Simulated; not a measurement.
## Single-point calculation of BaGe

The run: single-point calculation of BaGe (Cmcm, 4 atoms in the cell). Method and program: DFT PBE, spin-orbit coupling, plane waves, PAW.

It belongs to a series of runs on one base structure; here: spin-orbit coupling: topological invariants. Figures and captions count atoms from 1; the log counts them from 0 in places.

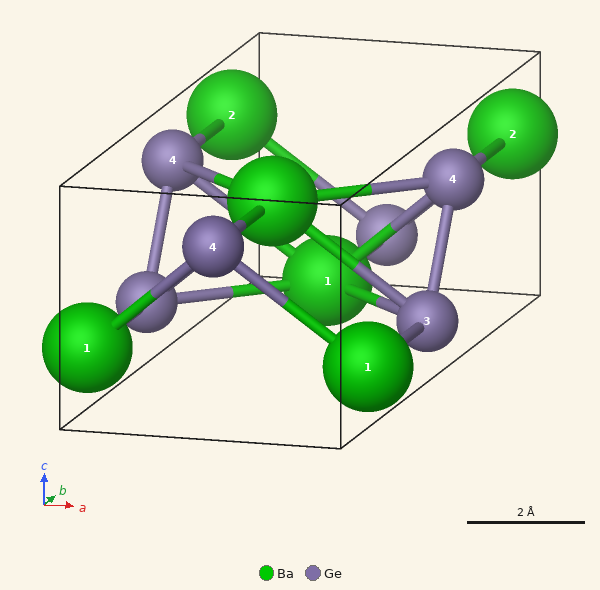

Figure 1. The structure as given in the input (ball-and-stick view of the cell 2 times as large as that of the calculation, set on its symmetry axes, seen slightly off an axis; atoms are numbered from 1 in the order of the input). An atom can appear more than once, as a periodic image. Near neighbours in the periodic cell (some may lie outside the picture): Ba has 7 Ge at 3.42 to 3.57 Å; Ge has 7 Ba at 3.42 to 3.57 Å and 2 Ge at 2.66 Å.

**The input**
```yaml
crystal:
  lattice:
    - [2.5145385112, -6.0096943525, 0.0]
    - [2.5145385112, 6.0096943525, 0.0]
    - [0.0, 0.0, 4.2950293888]
  atoms:
    - { symbol: Ba, position: [0.8621198769, 0.1378801231, 0.25] }
    - { symbol: Ba, position: [0.1378801231, 0.8621198769, 0.75] }
    - { symbol: Ge, position: [0.5650381379, 0.4349618621, 0.25] }
    - { symbol: Ge, position: [0.4349618621, 0.5650381379, 0.75] }
basis:
  ecutwfc: 420
  ecutrho_ratio: 4
kpoints:
  mp_grid: { grid: [4, 4, 4] }
hamiltonian:
  xc: pbe
scf:
  occupations: { method: gaussian, width: 0.05 }
output:
  forces: true
  stress: true
  eigenvalues: true
  populations: true
  topological_invariants: true
magnetization:
  noncollinear: true
  spin_orbit: true
```

Run on 8 threads of Arm Neoverse V1, 24 GiB of memory available, shared host.

Launch command:
```bash
dft run input.yaml --threads 8 --pin off --max-ram 15360MiB --backend cpu --events-out ev --progress --plain --runs-dir out
```

**The program's output**
```
band count auto-derived: 72 (N_el = 48.0; filled up to band 48; 58 without output.topological_invariants, output.pair_interaction, output.eigenstates.de_dk, output.active_space.bands or, under a hybrid functional, output.transmission)
Engine: dft, aarch64-unknown-linux-gnu
Pseudopotentials: kind: paw_fr
Pseudopotential: Ba, paw_fr, valence charge 10, recommended cutoff 420 eV (normal), Ba.paw#standard-fr
Pseudopotential: Ge, paw_fr, valence charge 14, recommended cutoff 420 eV (normal), Ge.paw#standard-fr
Functional definition: PBE
  parameter kappa = 0.804
  parameter beta = 0.06672455060314922
  exchange = pbe_x(kappa = kappa, mu = beta*pi^2/3)
  correlation = pbe_c(beta = beta)
non-collinear run that drives no moment, with spin-orbit: no starting moment large enough to seed its density (crystal.atoms[].spin), no starting occupations that ask for one, no magnetisation constraint and no magnetic field, so the semilocal B_xc is pinned to zero
Crystal: 4 atoms, lattice volume = 129.810 Å³
Basis set: ecut = 420 eV, 2515 PW (Γ), exchange–correlation on 90×90×60 points (8 copies of the dense FFT grid, shifted against one another)
Bands: 72, of which v1, the nominal top of the filled ones, is band 48 counted from 1 (47 counted from 0)
Symmetry: 8 space group operations + 8 with time reversal
Magnetic group: BNS 63.458 (UNI 556), of the structure as read, at distance tolerance 5.1e-5 Å
k-points: 21 of 64
Projection manifold: j_resolved (fully-relativistic pseudo-atomic orbitals)
Non-local potential: Ba, projectors of the file, l = 0: 3, l = 1: 4, l = 2: 4, l = 3: 4
Non-local potential: Ge, projectors of the file, l = 0: 2, l = 1: 4, l = 2: 6, l = 3: 2
PAW form: soft (Blöchl's): semilocal exchange-correlation on the pseudo side does not see the compensation charge
PAW one-centre angular grid: Ba, 194 points (default); XC on 64 Gauss nodes
PAW one-centre angular grid: Ge, 590 points (default); XC on 64 Gauss nodes
Initial density: superposition of atomic densities (chi_scale 0.1, normalization cell, long waves kept (reshape's long-wave potential 0.01 eV rms))
Initial wavefunctions: pseudopotential atomic-orbital guess
Functional: x = pbe(κ = 0.804, μ = 0.2195149727645171), c = pbe(β = 0.06672455060314922)
SCF iter   1: F=—  HF=-20502.900364 eV  |F-HF|=—  |Δ(HF+E_count)|=         —  Δρ=4.11e-2  dr2=5.16e0  dr2_m=0.00e0 (ungated)  ethr=3.10e-3  |M|=0.00e0 ∫|m|=0.00e0 μB  |m|>n=0.0e0 m-floor=0.0e0 τ_xc=0.0e0  β_m=0.30  ⟨swp⟩=8.9  Hψ=4353  notcnv=0  defer=160
preconditioner: auto → Resta (q_TF=auto, 2.311 Å⁻¹)  ε∞=2.6  [insulator: Δε(μ)=0.140 eV  Ē_g=16.985 eV  σ=0.050 eV  W_gap=0.77  n_scr=26 (ndim 8)  ℏωp=21.6 eV  f_vac=0.000  D(μ)=1.51/eV (n_scr^D=6)  ε∞_Penn≈2.6]
spin=Noncollinear: Resta preconditioning applied to the charge; magnetization (m_x, m_y, m_z) channels mix plain (no charge-response kernel on spin).
SCF iter   2: F=—  HF=-20501.625785 eV  |F-HF|=—  |Δ(HF+E_count)|=    1.27e0  Δρ=2.38e-2  dr2=1.43e0  dr2_m=0.00e0 (ungated)  ethr=3.10e-3  |M|=0.00e0 ∫|m|=0.00e0 μB  |m|>n=0.0e0 m-floor=0.0e0 τ_xc=0.0e0  β_m=0.44  ⟨swp⟩=2.9  Hψ=1476  notcnv=0  defer=354
SCF iter   3: F=—  HF=-20501.209002 eV  |F-HF|=—  |Δ(HF+E_count)|=   4.17e-1  Δρ=8.82e-3  dr2=1.37e-1  dr2_m=0.00e0 (ungated)  ethr=2.98e-3  |M|=0.00e0 ∫|m|=0.00e0 μB  |m|>n=0.0e0 m-floor=0.0e0 τ_xc=0.0e0  β_m=0.61  ⟨swp⟩=3.1  Hψ=847  notcnv=0  defer=354
SCF iter   4: F=—  HF=-20501.198340 eV  |F-HF|=—  |Δ(HF+E_count)|=   1.07e-2  Δρ=2.35e-3  dr2=1.18e-2  dr2_m=0.00e0 (ungated)  ethr=2.85e-4  |M|=0.00e0 ∫|m|=0.00e0 μB  |m|>n=0.0e0 m-floor=0.0e0 τ_xc=0.0e0  β_m=0.71  ⟨swp⟩=3.3  Hψ=1414  notcnv=0  defer=384
SCF iter   5: F=—  HF=-20501.201507 eV  |F-HF|=—  |Δ(HF+E_count)|=   3.17e-3  Δρ=6.18e-4  dr2=6.17e-4  dr2_m=0.00e0 (ungated)  ethr=2.47e-5  |M|=0.00e0 ∫|m|=0.00e0 μB  |m|>n=0.0e0 m-floor=0.0e0 τ_xc=0.0e0  β_m=0.85  ⟨swp⟩=2.3  Hψ=839  notcnv=0  defer=384
SCF iter   6: F=—  HF=-20501.201989 eV  |F-HF|=—  |Δ(HF+E_count)|=   4.82e-4  Δρ=1.61e-4  dr2=3.97e-5  dr2_m=0.00e0 (ungated)  ethr=1.28e-6  |M|=0.00e0 ∫|m|=0.00e0 μB  |m|>n=0.0e0 m-floor=0.0e0 τ_xc=0.0e0  β_m=0.88  ⟨swp⟩=2.0  Hψ=818  notcnv=0  defer=384
SCF iter   7: F=—  HF=-20501.202037 eV  |F-HF|=—  |Δ(HF+E_count)|=   4.86e-5  Δρ=4.60e-5  dr2=2.64e-6  dr2_m=0.00e0 (ungated)  ethr=8.26e-8  |M|=0.00e0 ∫|m|=0.00e0 μB  |m|>n=0.0e0 m-floor=0.0e0 τ_xc=0.0e0  β_m=0.94  ⟨swp⟩=2.0  Hψ=1037  notcnv=0  defer=384
SCF iter   8: F=—  HF=-20501.202041 eV  |F-HF|=—  |Δ(HF+E_count)|=   3.53e-6  Δρ=1.35e-5  dr2=2.00e-7  dr2_m=0.00e0 (ungated)  ethr=5.49e-9  |M|=0.00e0 ∫|m|=0.00e0 μB  |m|>n=0.0e0 m-floor=0.0e0 τ_xc=0.0e0  β_m=0.89  ⟨swp⟩=3.0  Hψ=1110  notcnv=0  defer=384
SCF iter   9: F=-20501.202041 eV  HF=-20501.202041 eV  |F-HF|=9.31e-9  |Δ(HF+E_count)|=   2.96e-8  Δρ=2.07e-6  dr2=6.03e-9  dr2_m=0.00e0 (ungated)  ethr=2.08e-10  |M|=0.00e0 ∫|m|=0.00e0 μB  |m|>n=0.0e0 m-floor=0.0e0 τ_xc=0.0e0  ⟨swp⟩=14.5  Hψ=5080  notcnv=0
Converged-ψ floor refinement (derivative, response, wavefunction or occupation consumer): ⟨swp⟩=8.9  Hψ=6822  notcnv=0
SCF 1 converged in 9 iterations: F = -20501.202041 eV  dr2 = 6.03e-9
  greatest PAW one-centre occupation: 0.998 electrons in one spin orbital (limit 2), on the Ge atom at site 2 (counted from 0), in its partial waves of l = 2
```

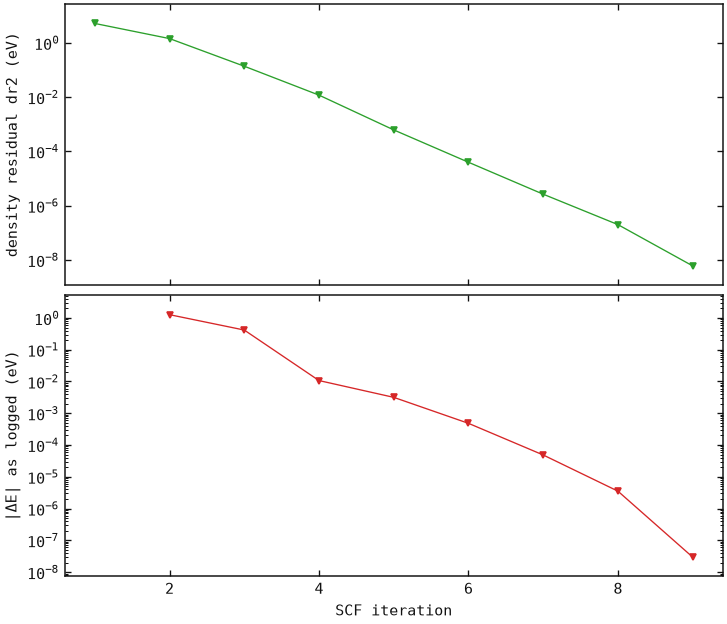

Figure 2. Convergence of the self-consistent field: density residual dr2 and size of the energy change against the SCF iteration. The residual falls at every step.

```
NSCF: frozen V_eff on 12 k-points
SCF converged after 9 iterations
Magnetization: |M| = 0.0000 μB,  M = (+0.0000, +0.0000, +0.0000) μB
Absolute magnetization: 0.0000 μB (∫|m|)
  site 0: m = (+0.0000, +0.0000, +0.0000) μB, |m| = 0.0000 μB  (R = 1.41 Å)
  site 1: m = (+0.0000, +0.0000, +0.0000) μB, |m| = 0.0000 μB  (R = 1.41 Å)
  site 2: m = (+0.0000, +0.0000, +0.0000) μB, |m| = 0.0000 μB  (R = 1.10 Å)
  site 3: m = (+0.0000, +0.0000, +0.0000) μB, |m| = 0.0000 μB  (R = 1.10 Å)
Free energy (F): -20501.202041 eV
Harris-Foulkes:  -20501.202041 eV  (|F-HF|=9.31e-9)
Internal energy: -20501.200350 eV  (E = F + TS)
E sigma→0 (E₀):  -20501.201196 eV
Entropy (-TS):   -0.001691 eV (-0.423 meV/atom)
Fermi energy:    8.977912 eV
--- Per-component energies (eV) ---
  E_band       = -360.761528
  E_kinetic    = 561.481898
  E_local      = -6132.494475  (includes V_loc(G=0)·N_el)
  E_nonlocal   = 949.208254
  E_hartree    = 2679.147131
  E_xc         = -488.451404
  E_vxc        = -401.992710  (∫ρ·V_xc dr)
  E_paw        = -14499.466153  (= ΣΔE_a)
  E_vpaw       = -695.260516  (= ΣTr[D̂ρ^β])
  E_aug_tail   = 0.000626  (compensation charges beyond the density's cutoff)
  E_ewald      = -3570.626228
  E_smearing   = -0.001691  (= −TS)
  E_closure    = 0.000000  (closes the sum)
  Σ components = -20501.202041   (vs F -20501.202041, Δ=0.00e0)
--- Forces (eV/Å), atoms counted from 1 ---
  atom   1  Ba    -0.00000000    -0.08242013    -0.00000000
  atom   2  Ba     0.00000000     0.08242013     0.00000000
  atom   3  Ge     0.00000000     0.01074538     0.00000000
  atom   4  Ge    -0.00000000    -0.01074538    -0.00000000
  max |Σ_I F_I| component: 2.08e-17 eV/Å
--- Stress (GPa, compression-positive) ---
        1.093252      -0.000000      -0.000000
       -0.000000       0.523772       0.000000
       -0.000000       0.000000       1.525364
  P = ⅓ Tr σ = 1.0475 GPa (10.475 kbar)
--- Band table (eV; the first three rows and the last of 21) ---
  k-point 0: bands = ["-19.0664", "-19.0664", "-18.9511", "-18.9511", "-15.2746", "-15.2746", "-15.2396", "-15.2396", "-15.1902", "-15.1902", "-15.1888", "-15.1888", "-14.7066", "-14.7066", "-14.6696", "-14.6696", "-14.6217", "-14.6217", "-14.6214", "-14.6214", "-14.5953", "-14.5953", "-14.5830", "-14.5830", "-5.8494", "-5.8494", "-5.5236", "-5.5236", "-4.0414", "-4.0414", "-3.7069", "-3.7069", "-3.5558", "-3.5558", "-3.3466", "-3.3466", "-0.6320", "-0.6320", "3.0828", "3.0828", "7.4238", "7.4238", "7.5318", "7.5318", "7.6823", "7.6823", "8.5338", "8.5338", "10.1325", "10.1325", "10.4409", "10.4409", "10.6397", "10.6397", "11.2967", "11.2967", "12.0909", "12.0909", "12.3272", "12.3272", "12.4028", "12.4028", "12.4657", "12.4657", "12.5019", "12.5019", "12.6674", "12.6674", "13.6029", "13.6029", "14.4170", "14.4170"]
  k-point 1: bands = ["-19.0375", "-19.0375", "-18.9557", "-18.9557", "-15.2700", "-15.2700", "-15.2452", "-15.2452", "-15.1888", "-15.1888", "-15.1883", "-15.1883", "-14.7023", "-14.7023", "-14.6754", "-14.6754", "-14.6295", "-14.6295", "-14.6095", "-14.6095", "-14.5978", "-14.5978", "-14.5833", "-14.5833", "-5.8338", "-5.8338", "-5.6093", "-5.6093", "-3.9951", "-3.9951", "-3.7799", "-3.7799", "-3.6485", "-3.6485", "-3.5309", "-3.5309", "-0.0857", "-0.0857", "2.7462", "2.7462", "6.2307", "6.2307", "7.3288", "7.3288", "7.9604", "7.9604", "8.7095", "8.7095", "9.3221", "9.3221", "9.8451", "9.8451", "10.8664", "10.8664", "11.1013", "11.1013", "12.4160", "12.4160", "12.4984", "12.4984", "12.5258", "12.5258", "13.1000", "13.1000", "14.3032", "14.3032", "14.3621", "14.3621", "14.8385", "14.8385", "14.9126", "14.9126"]
  k-point 2: bands = ["-18.9843", "-18.9843", "-18.9843", "-18.9843", "-15.2580", "-15.2580", "-15.2580", "-15.2580", "-15.1877", "-15.1877", "-15.1877", "-15.1877", "-14.6903", "-14.6903", "-14.6903", "-14.6903", "-14.6198", "-14.6198", "-14.6198", "-14.6198", "-14.5889", "-14.5889", "-14.5889", "-14.5889", "-5.7650", "-5.7650", "-5.7650", "-5.7650", "-3.9097", "-3.9097", "-3.9097", "-3.9097", "-3.6869", "-3.6869", "-3.6869", "-3.6869", "1.2740", "1.2740", "1.2740", "1.2740", "6.8158", "6.8158", "6.8158", "6.8158", "7.5445", "7.5445", "7.5445", "7.5445", "9.2813", "9.2813", "9.2813", "9.2813", "11.8835", "11.8835", "11.8835", "11.8835", "13.3289", "13.3289", "13.3289", "13.3289", "13.5300", "13.5300", "13.5300", "13.5300", "14.1328", "14.1328", "14.1328", "14.1328", "14.3823", "14.3823", "14.3823", "14.3823"]
  k-point 20: bands = ["-18.9839", "-18.9839", "-18.9839", "-18.9839", "-15.2581", "-15.2581", "-15.2581", "-15.2581", "-15.1876", "-15.1876", "-15.1876", "-15.1876", "-14.6904", "-14.6904", "-14.6904", "-14.6904", "-14.6198", "-14.6198", "-14.6198", "-14.6198", "-14.5889", "-14.5889", "-14.5889", "-14.5889", "-5.8043", "-5.8043", "-5.8043", "-5.8043", "-4.0192", "-4.0192", "-4.0192", "-4.0192", "-3.5302", "-3.5302", "-3.5302", "-3.5302", "1.4034", "1.4034", "1.4034", "1.4034", "6.4204", "6.4204", "6.4204", "6.4204", "7.9275", "7.9275", "7.9275", "7.9275", "9.9076", "9.9076", "9.9076", "9.9076", "10.8334", "10.8334", "10.8334", "10.8334", "11.0605", "11.0605", "11.0605", "11.0605", "13.8755", "13.8755", "13.8755", "13.8755", "14.4238", "14.4238", "14.4238", "14.4238", "15.9457", "15.9457", "15.9457", "15.9457"]
--- Löwdin populations: 4 sites ---
  site symbol       q [e]
     0     Ba      8.4136
     1     Ba      8.4136
     2     Ge     15.1549
     3     Ge     15.1549
  spilling = 0.017980 (of n_electrons = 48.000000)
--- Topological invariants of the lowest 48 bands, as many as the electrons (of this functional, at the state reached) ---
  Z2 = 0;(110)
  bands 48 and 49 are separated throughout the zone, as estimated from the states at the SCF's k-points
  smallest direct gap kept (no minimum is searched for): 0.0041 eV, known to 5.2e-4 eV, at k = (0.3501, 0.4353, 0.0000) in reciprocal vectors
  plane       ν
  k1 = 0      1
  k1 = 1/2    1
  k2 = 0      1
  k2 = 1/2    1
  k3 = 0      0
  k3 = 1/2    0
```

**File populations.tsv**
```
# site	symbol	l	j	q
# orbitals = lowdin
# n_electrons = 48.000000
# spilling = 0.017980
0	Ba	0_5S	0.5	1.948017
0	Ba	0_6S	0.5	0.511729
0	Ba	1_5P	0.5	1.987675
0	Ba	1_5P	1.5	3.966187
1	Ba	0_5S	0.5	1.948017
1	Ba	0_6S	0.5	0.511729
1	Ba	1_5P	0.5	1.987675
1	Ba	1_5P	1.5	3.966187
2	Ge	0_4S	0.5	1.624844
2	Ge	1_4P	0.5	1.197618
2	Ge	1_4P	1.5	2.334054
2	Ge	2_3D	1.5	3.999367
2	Ge	2_3D	2.5	5.998978
3	Ge	0_4S	0.5	1.624844
3	Ge	1_4P	0.5	1.197618
3	Ge	1_4P	1.5	2.334054
3	Ge	2_3D	1.5	3.999367
3	Ge	2_3D	2.5	5.998978
```

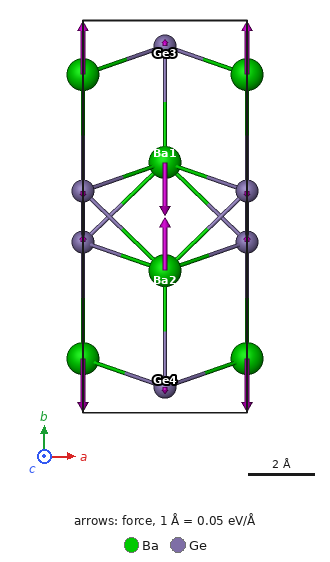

Figure 3. Forces on the atoms as pink arrows (ball-and-stick view of the cell 2 times as large as that of the calculation, set on its symmetry axes, along the c axis; atoms are numbered from 1 in the order of the input). The largest act on Ba1, Ba2 (0.08 eV/Å). The geometry is not a stationary point of this energy.

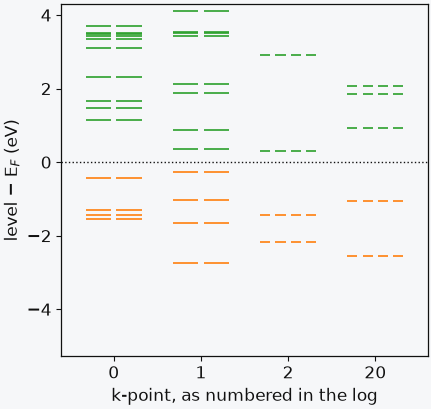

Figure 4. Kohn–Sham levels near the Fermi level (dotted) at the few k-points that the log prints; levels within 0.02 eV of each other stand side by side. Among these points the highest filled and lowest empty levels are 0.57 eV apart; the gap on the full mesh, 0.03 eV, has an edge at a point that isn't printed.

**Results in brief**

- outcome: converged
- space group (tolerance 0.01 Å): Cmcm (63)
- electrons treated: 48
- free energy: −20501.2020 eV
- Fermi energy: 8.978 eV
- gap on the k-point mesh: 0.03 eV
- net moment of the cell: 0.00 μB
- integrated absolute moment: 0.00 μB
- pressure: 1.05 GPa
- largest force (length of the vector): 0.082 eV/Å
- wall time: 7.9 min (CPU time 54 min)
- peak memory: 5 GiB
